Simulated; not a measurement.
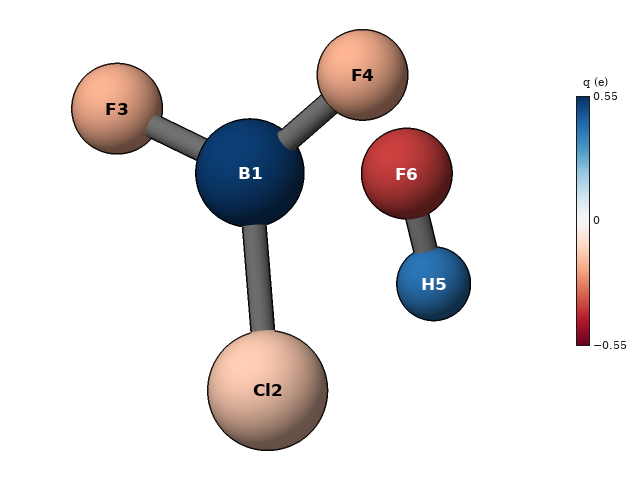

Atoms are coloured by their Mulliken charges. Computed geometry: PBE0-D4/def2-TZVP optimisation. Method: RKS PBE0-D4/def2-TZVP.

List the Mulliken charges.

```tsv
atom	value (e)
B1	0.52
Cl2	−0.15
F3	−0.20
F4	−0.20
H5	0.41
F6	−0.38
```

Mulliken values depend strongly on the basis set and can even reverse the polarity of a bond.

Run time: the PBE0-D4/def2-TZVP run behind this (6 atoms in its input) took 26 s of wall time on 4 threads of Arm Neoverse V1. The host was shared, so the time is rough. The program was a development build.
